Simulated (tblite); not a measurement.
**C6H9GeNO: geometry relaxation (part 1 of 2)**

C6H9GeNO, SMILES C=C=C=C([CH2][GeH3])C(N)=O, computed with GFN2-xTB geometry optimisation, gas phase (tblite 0.8.0).

It belongs to a series of runs on one base structure; here: H on C replaced by CONH2.

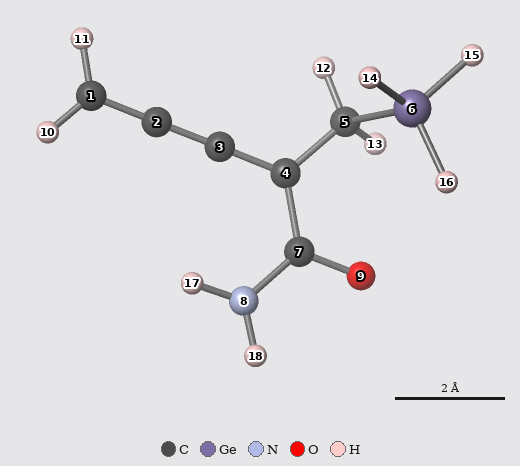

Fig. 1: The input geometry (ball-and-stick view, seen on its broad side; atoms are numbered from 1 in the order of the input). Sticks mark near contacts.

**The input**
```
{"job": {"kind": "relax", "xc": "GFN2-xTB", "basis": "xTB"}, "charge": 0, "multiplicity": 1}
C      3.551100    -0.251500     0.797000
C      2.310500    -0.095400     0.378400
C      1.116700     0.043400    -0.011300
C     -0.127500     0.202300    -0.434500
C     -0.798300    -0.946000    -1.137800
Ge    -2.167300    -1.751100    -0.012700
C     -0.831200     1.488700    -0.239300
N     -0.229800     2.568300     0.497600
O     -1.977300     1.641000    -0.724200
H      4.047100     0.568500     1.293100
H      4.049300    -1.192200     0.646000
H     -0.069500    -1.740300    -1.414700
H     -1.269500    -0.577300    -2.073700
H     -1.498200    -2.266000     1.291700
H     -2.822200    -2.927500    -0.759600
H     -3.248400    -0.697800     0.352300
H      0.709400     2.480600     0.932800
H     -0.753700     3.458500     0.607200
```

The first line tells a small driver script what to run in tblite; the rest is the geometry in Å.

Run on 1 CPU thread, shared host.

Run as:
```bash
OMP_NUM_THREADS=1 python <driver script> task.json out
```

**The program's output**
```
step      E/eV     max force
  0    -713.74205    2.615
  1    -713.92725    2.292
  2    -714.02234    1.049
  3    -714.05557    1.577
  4    -714.09324    0.843
  5    -714.11939    0.428
  6    -714.14467    0.432
  7    -714.15995    0.301
  8    -714.17022    0.274
  9    -714.17897    0.234
 10    -714.18635    0.260
 11    -714.19242    0.229
 12    -714.19714    0.173
 13    -714.20139    0.191
 14    -714.20522    0.204
 15    -714.20843    0.159
 16    -714.21075    0.113
 17    -714.21229    0.093
 18    -714.21340    0.098
 19    -714.21455    0.104
 20    -714.21610    0.154
 21    -714.21827    0.184
 22    -714.22086    0.161
 23    -714.22346    0.123
 24    -714.22592    0.133
 25    -714.22853    0.136
 26    -714.23112    0.142
 27    -714.23309    0.129
 28    -714.23433    0.073
 29    -714.23526    0.088
 30    -714.23630    0.086
 31    -714.23758    0.115
 32    -714.23893    0.106
 33    -714.24013    0.078
 34    -714.24104    0.100
 35    -714.24176    0.079
 36    -714.24245    0.070
 37    -714.24334    0.084
 38    -714.24430    0.088
 39    -714.24530    0.088
 40    -714.24609    0.066
 41    -714.24665    0.068
 42    -714.24714    0.079
 43    -714.24777    0.084
 44    -714.24859    0.081
 45    -714.24952    0.081
 46    -714.25041    0.077
 47    -714.25124    0.085
 48    -714.25207    0.092
 49    -714.25320    0.111
 50    -714.25455    0.117
 51    -714.25587    0.105
 52    -714.25717    0.106
 53    -714.25858    0.093
 54    -714.26013    0.199
 55    -714.26285    0.223
 56    -714.26592    0.249
 57    -714.27238    0.373
 58    -714.27445    0.151
 59    -714.27783    0.156
 60    -714.28067    0.331
 61    -714.28461    0.236
 62    -714.29011    0.208
 63    -714.29534    0.193
 64    -714.29878    0.242
 65    -714.29922    0.331
 66    -714.30312    0.168
 67    -714.30601    0.198
 68    -714.30997    0.169
 69    -714.31266    0.104
 70    -714.31405    0.102
 71    -714.31742    0.138
 72    -714.32072    0.156
 73    -714.32408    0.129
 74    -714.32653    0.178
 75    -714.32840    0.149
 76    -714.32985    0.104
 77    -714.33117    0.087
 78    -714.33257    0.100
 79    -714.33377    0.110
 80    -714.33525    0.110
 81    -714.33682    0.095
 82    -714.33833    0.138
 83    -714.33975    0.184
 84    -714.34146    0.161
 85    -714.34340    0.105
 86    -714.34534    0.095
 87    -714.34729    0.107
 88    -714.34946    0.142
 89    -714.35203    0.136
 90    -714.35485    0.133
 91    -714.35727    0.127
 92    -714.35935    0.116
 93    -714.36123    0.126
 94    -714.36332    0.116
 95    -714.36575    0.104
 96    -714.36721    0.234
 97    -714.36819    0.148
 98    -714.36935    0.090
 99    -714.37012    0.042
100    -714.37096    0.058
101    -714.37164    0.057
102    -714.37225    0.064
103    -714.37282    0.075
104    -714.37360    0.083
105    -714.37430    0.079
106    -714.37485    0.059
107    -714.37528    0.046
108    -714.37563    0.064
109    -714.37590    0.107
110    -714.37613    0.028
111    -714.37634    0.035
112    -714.37647    0.038
113    -714.37662    0.037
114    -714.37676    0.041
115    -714.37690    0.032
116    -714.37702    0.026
117    -714.37711    0.020
118    -714.37720    0.027
119    -714.37730    0.028
120    -714.37743    0.032
121    -714.37756    0.030
122    -714.37766    0.036
123    -714.37774    0.035
124    -714.37781    0.028
125    -714.37791    0.027
126    -714.37801    0.031
127    -714.37811    0.025
128    -714.37821    0.022
129    -714.37831    0.022
130    -714.37844    0.032
131    -714.37861    0.046
132    -714.37882    0.054
133    -714.37909    0.051
134    -714.37935    0.038
135    -714.37957    0.028
136    -714.37972    0.032
137    -714.37984    0.030
138    -714.37997    0.029
139    -714.38014    0.029
140    -714.38030    0.028
141    -714.38043    0.023
142    -714.38055    0.026
143    -714.38070    0.036
144    -714.38093    0.049
145    -714.38122    0.048
146    -714.38148    0.033
147    -714.38165    0.034
148    -714.38178    0.029
149    -714.38190    0.031
150    -714.38205    0.027
151    -714.38214    0.019
152    -714.38218    0.013
153    -714.38221    0.013
154    -714.38222    0.010
155    -714.38224    0.009
```

**Trajectory as extended XYZ (Å, eV, eV/Å), 12 of the 156 frames kept, from step=0 to step=155**
```
18
Properties=species:S:1:pos:R:3:forces:R:3 step=0 energy=-713.74205
C     3.5511   -0.2515    0.7970   -0.6940   0.1820  -0.1780
C     2.3105   -0.0954    0.3784   -0.3290   0.0040  -0.0480
C     1.1167    0.0434   -0.0113    0.8540   0.1160   0.3670
C    -0.1275    0.2023   -0.4345    0.5320  -0.0130   0.0640
C    -0.7983   -0.9460   -1.1378    0.2950   0.4400  -0.7290
Ge   -2.1673   -1.7511   -0.0127   -0.9050   0.1070   0.6690
C    -0.8312    1.4887   -0.2393   -1.7300   1.9590   0.0730
N    -0.2298    2.5683    0.4976   -0.3510  -1.5400  -0.8280
O    -1.9773    1.6410   -0.7242    2.2770  -0.1940   1.0890
H     4.0471    0.5685    1.2931    0.1550  -0.1960  -0.0030
H     4.0493   -1.1922    0.6460    0.2030   0.0670   0.0590
H    -0.0695   -1.7403   -1.4147   -0.2220   0.6310   0.1800
H    -1.2695   -0.5773   -2.0737    0.1900  -0.1480   0.4920
H    -1.4982   -2.2660    1.2917   -0.3420   0.1630  -0.5330
H    -2.8222   -2.9275   -0.7596    0.2100   0.3520   0.3110
H    -3.2484   -0.6978    0.3523    0.5140  -0.6520  -0.1160
H     0.7094    2.4806    0.9328   -1.2480   0.0120  -0.6330
H    -0.7537    3.4585    0.6072    0.5920  -1.2930  -0.2330
18
Properties=species:S:1:pos:R:3:forces:R:3 step=14 energy=-714.20522
C     3.5629   -0.2472    0.8105    0.0810   0.0030   0.0310
C     2.3286   -0.0893    0.4064   -0.0130   0.0240  -0.0050
C     1.1492    0.1151    0.0289    0.0210  -0.0470  -0.0070
C    -0.0825    0.2286   -0.4352   -0.0530  -0.0200   0.0080
C    -0.7718   -0.8796   -1.1401   -0.0530  -0.0710   0.0130
Ge   -2.1943   -1.6812    0.0041    0.0240   0.0530  -0.0510
C    -0.8765    1.4673   -0.2525   -0.0500   0.0770   0.0030
N    -0.2556    2.4650    0.4166    0.0410   0.0690   0.0310
O    -2.0077    1.5822   -0.6820   -0.1500  -0.1370  -0.0210
H     4.0973    0.5381    1.3173    0.0290   0.0410   0.0510
H     4.0922   -1.1704    0.6479    0.0100  -0.0340  -0.0200
H    -0.0497   -1.6515   -1.4167   -0.1000   0.0120  -0.0370
H    -1.2633   -0.4904   -2.0352    0.0550  -0.0370   0.0410
H    -1.5648   -2.2366    1.2528   -0.0220   0.0640  -0.0170
H    -2.7976   -2.8555   -0.7161    0.0070   0.0730   0.0010
H    -3.2812   -0.7372    0.3924    0.0810  -0.0390  -0.0300
H     0.6552    2.3191    0.8152    0.0220   0.0710  -0.0030
H    -0.7492    3.3298    0.5739    0.0700  -0.1010   0.0140
18
Properties=species:S:1:pos:R:3:forces:R:3 step=28 energy=-714.23433
C     3.5885   -0.2193    0.8376   -0.0280  -0.0050  -0.0100
C     2.3533   -0.0487    0.4309   -0.0090  -0.0140  -0.0220
C     1.1734    0.0776    0.0164    0.0270   0.0060  -0.0250
C    -0.0607    0.1923   -0.4475    0.0110  -0.0180   0.0460
C    -0.7742   -0.8946   -1.1623    0.0560   0.0400  -0.0250
Ge   -2.2149   -1.6296   -0.0118    0.0460   0.0230  -0.0330
C    -0.8871    1.4020   -0.2050   -0.0050  -0.0180   0.0290
N    -0.2515    2.4475    0.3700   -0.0120   0.0010  -0.0130
O    -2.0644    1.4419   -0.5125    0.0030  -0.0160   0.0080
H     4.1286    0.5365    1.3870   -0.0590  -0.0210  -0.0240
H     4.1102   -1.1409    0.6290    0.0080   0.0420   0.0200
H    -0.0900   -1.6908   -1.4579    0.0040   0.0100   0.0200
H    -1.2514   -0.4819   -2.0526    0.0110  -0.0200  -0.0140
H    -1.5778   -2.1482    1.2470   -0.0390  -0.0300  -0.0210
H    -2.8169   -2.7931   -0.7440   -0.0210  -0.0090   0.0590
H    -3.2744   -0.6654    0.3617   -0.0570  -0.0150  -0.0070
H     0.6886    2.3520    0.7108    0.0260   0.0310  -0.0220
H    -0.7881    3.2691    0.5915    0.0380   0.0140   0.0330
18
Properties=species:S:1:pos:R:3:forces:R:3 step=42 energy=-714.24714
C     3.5934   -0.2099    0.8404   -0.0110  -0.0020   0.0020
C     2.3695   -0.0676    0.3942   -0.0050   0.0100   0.0170
C     1.1911    0.0756   -0.0168   -0.0130   0.0140  -0.0220
C    -0.0523    0.1874   -0.4538   -0.0240   0.0000   0.0330
C    -0.7673   -0.8932   -1.1762   -0.0100  -0.0100   0.0140
Ge   -2.2407   -1.6077   -0.0414   -0.0390  -0.0230   0.0410
C    -0.8850    1.3802   -0.1541    0.0020  -0.0090   0.0120
N    -0.2355    2.4472    0.3622    0.0180  -0.0090  -0.0110
O    -2.0836    1.3877   -0.3679    0.0210  -0.0010   0.0020
H     4.0776    0.5532    1.4279   -0.0040   0.0260  -0.0080
H     4.1611   -1.1034    0.6403    0.0030  -0.0160  -0.0100
H    -0.0871   -1.7039   -1.4360    0.0240  -0.0220  -0.0040
H    -1.2072   -0.4929   -2.0903   -0.0330   0.0020   0.0020
H    -1.6236   -2.1212    1.2323   -0.0110   0.0160  -0.0330
H    -2.8549   -2.8019   -0.7222    0.0710   0.0280  -0.0190
H    -3.3325   -0.6730    0.3174   -0.0270  -0.0090  -0.0180
H     0.7395    2.3961    0.5976    0.0320  -0.0090  -0.0030
H    -0.7713    3.2536    0.6347    0.0060   0.0140   0.0030
18
Properties=species:S:1:pos:R:3:forces:R:3 step=56 energy=-714.26592
C     3.6013   -0.1477    0.8419    0.0350  -0.0190   0.0570
C     2.3865   -0.0506    0.3617   -0.0070  -0.0120   0.0220
C     1.2085    0.0410   -0.0634    0.1110   0.0500  -0.0220
C    -0.0463    0.1679   -0.4572   -0.0470  -0.1760   0.1430
C    -0.7991   -0.8895   -1.1638   -0.0490  -0.0700  -0.0370
Ge   -2.3356   -1.5684   -0.0782    0.0080   0.1120  -0.1170
C    -0.8501    1.3249   -0.0020   -0.1230   0.0750  -0.1900
N    -0.1453    2.4329    0.3150   -0.0100   0.0140   0.0440
O    -2.0683    1.2689    0.0442    0.2190   0.0380   0.1120
H     4.0103    0.6270    1.4726    0.0330  -0.0200  -0.0430
H     4.2245   -1.0071    0.6507   -0.0250   0.0430  -0.0240
H    -0.1542   -1.7455   -1.3789    0.0040   0.0780  -0.0310
H    -1.1944   -0.5063   -2.1072   -0.0150   0.0130   0.0290
H    -1.7893   -1.9988    1.2478   -0.0250   0.0350   0.0530
H    -2.7201   -2.8255   -0.8105   -0.0550  -0.0980   0.0370
H    -3.5709   -0.7626    0.1070    0.0570  -0.0510  -0.0490
H     0.8627    2.4181    0.3091   -0.1280  -0.0110   0.0260
H    -0.6290    3.2276    0.6995    0.0190   0.0010  -0.0120
18
Properties=species:S:1:pos:R:3:forces:R:3 step=70 energy=-714.31405
C     3.6378   -0.0916    0.8520    0.0140  -0.0290   0.0290
C     2.4187   -0.0010    0.3832   -0.0140  -0.0900   0.0260
C     1.2462   -0.0099   -0.0691    0.0620   0.0060  -0.0550
C    -0.0240    0.0973   -0.4143    0.0220   0.0000  -0.0200
C    -0.8092   -0.8957   -1.1798    0.0220   0.0220  -0.0380
Ge   -2.3974   -1.5347   -0.1452    0.0220  -0.0260   0.0670
C    -0.8029    1.2314    0.1344   -0.0650  -0.0140   0.0380
N    -0.1394    2.4006    0.2593   -0.0680  -0.0570   0.0510
O    -1.9731    1.0880    0.4433   -0.0260   0.0520  -0.0310
H     4.0442    0.6578    1.5116    0.0140   0.0250  -0.0300
H     4.2695   -0.9321    0.6156    0.0300   0.0110  -0.0260
H    -0.1836   -1.7430   -1.4624   -0.0220  -0.0110   0.0230
H    -1.1848   -0.4308   -2.0942   -0.0060   0.0090  -0.0310
H    -1.9800   -1.7818    1.2655   -0.0200   0.0080   0.0540
H    -2.7234   -2.8967   -0.7344    0.0510   0.0450   0.0250
H    -3.6649   -0.7634   -0.1902    0.0140   0.0350  -0.0860
H     0.8523    2.4400    0.0941   -0.0380   0.0010   0.0100
H    -0.5946    3.1720    0.7192    0.0080   0.0130  -0.0050
```

Run time: a run of the GFN2-xTB geometry optimisation behind this (18 atoms in its input) took 2.1 s (wall time) on one thread of Intel Xeon, with a peak memory of 0.18 GiB. The machine was shared with other jobs, which can slow a run.
